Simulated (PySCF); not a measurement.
**C$_{2}$H$_{6}$Cl$_{2}$O$_{2}$Zn$_{2}$: density, localisation and related maps**

Input

```
{"job": {"kind": "uv", "xc": "B3LYP", "basis": "def2-SVPD", "ip": true, "nstates": 15}, "charge": 0, "multiplicity": 1}
Zn     0.499249    -0.015286     1.356551
Cl     1.218273    -0.033414     3.352063
O     -0.782140     0.959196     0.297556
C     -1.677969     1.980692     0.642858
Zn    -0.466130     0.040438    -1.363268
Cl    -1.187744     0.060608    -3.357216
O      0.839869    -0.909705    -0.314107
C      1.656753    -2.004225    -0.628893
H     -1.973609     2.558467    -0.248840
H     -2.597510     1.575957     1.102702
H     -1.220038     2.680272     1.362658
H      1.154098    -2.964413    -0.412807
H      1.924008    -1.997222    -1.699025
H      2.593471    -1.975184    -0.047014
```

Command:

```sh
OMP_NUM_THREADS=1 python probes_run.py task.json out
```

Geometry: PBE0-D3(BJ)/def2-SVP.

All numbers below come from B3LYP/def2-SVPD, SCF density, gas phase in PySCF 2.14.0.

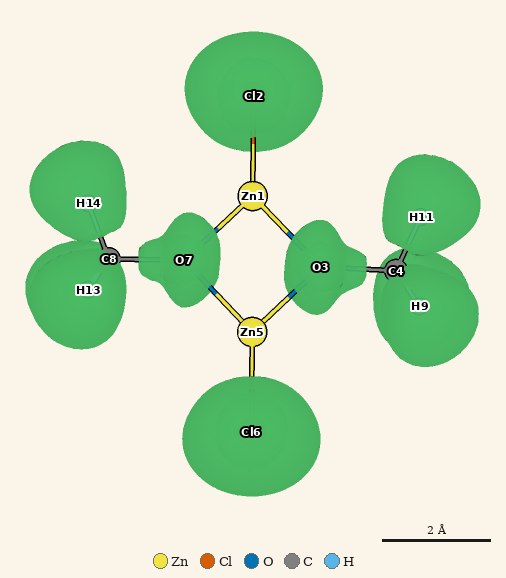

Figure 1. Isosurface of the electron localisation function at 0.75 (green), seen at a tilt. Core shells and regions of very low density are left out.

Question: Where are the electrons localised?

Answer: At this value the surface marks out six regions around hydrogen nuclei, two regions on O in which the atom's valence shell and bonds are merged and two regions wrapped around Cl (the valence shell of each). Profiles from the grid: C–O (1.40 Å): the ELF peaks at about 0.90 between the atoms, as expected for a shared but strongly polarised pair. Zn–O (1.92 Å): the ELF peaks at about 0.85 in the valence shell of O, 0.6 Å from its nucleus, and is about 0.15 at the midpoint.

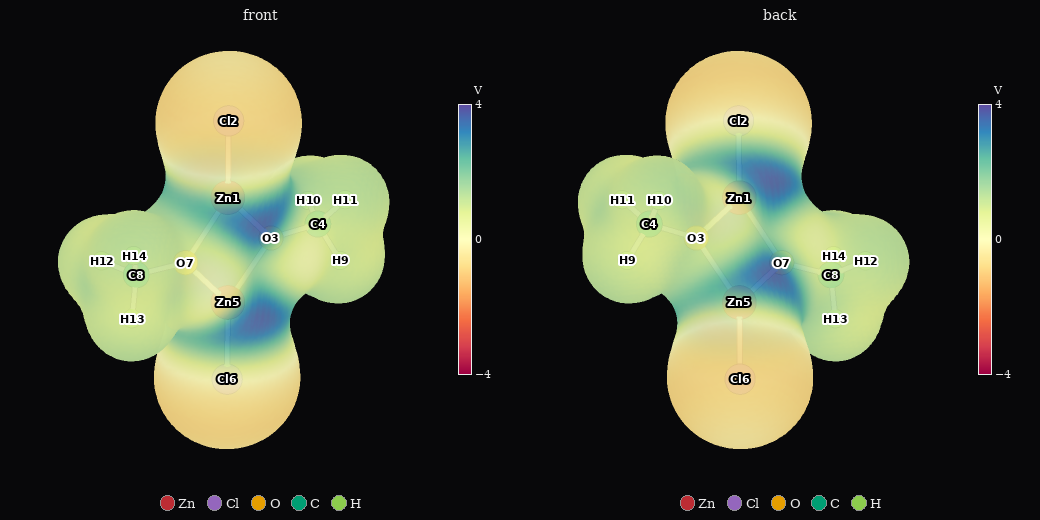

Figure 2. The electrostatic potential painted on the density surface at 0.004 e/bohr³, seen from the front and from behind; red is negative and blue positive.

Question: Which sites attract a positive test charge, and which a negative one?

Answer: A positive charge is drawn to the negative regions and a negative charge to the positive ones. The most negative region (about −0.9 V) lies over Cl2 and Cl6, the most positive (about +3.6 V) over Zn1 and Zn5.

Question: How polar is the molecule by this calculation?

Answer: Its dipole moment is 0.12 D.

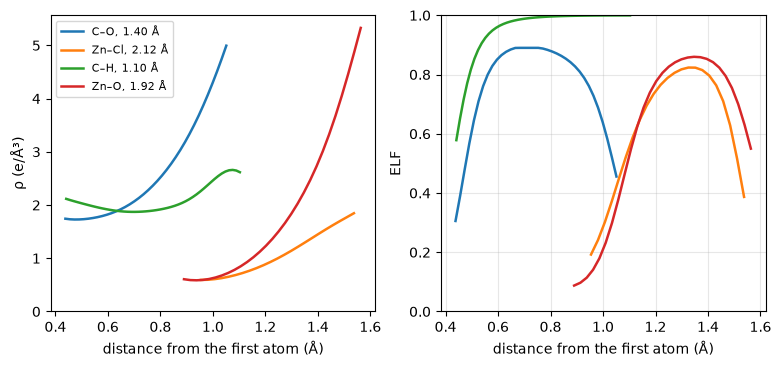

Figure 3. Electron density and ELF along straight lines between neighbouring atoms. The curves leave out the atomic cores.

Question: What can be read from the curves?

Answer: C–O (1.40 Å): ρ is about 2.1 e/Å³ halfway, with its minimum of 1.7 e/Å³ about 0.5 Å from C; the ELF peaks at about 0.90 between the atoms: a shared but strongly polarised pair.
Zn–Cl (2.12 Å): ρ at the midpoint is about 0.65 e/Å³; the ELF peaks at about 0.80 in the valence shell of Cl, 0.8 Å from its nucleus, and is about 0.45 at the midpoint.
C–H (1.10 Å): ρ is about 2 e/Å³ halfway; the ELF climbs to about 1 towards the hydrogen, as it does in any bond to H (a covalent bond by its length).
Zn–O (1.92 Å): ρ is about 0.59 e/Å³ halfway; the ELF peaks at about 0.85 in the valence shell of O, 0.6 Å from its nucleus, and is about 0.15 at the midpoint.

The TDDFT B3LYP/def2-SVPD run behind this (14 atoms in its input) took 8.1 min of wall time on one thread of Arm Neoverse V1, with a peak memory of 1.4 GiB. The host was shared with other jobs.
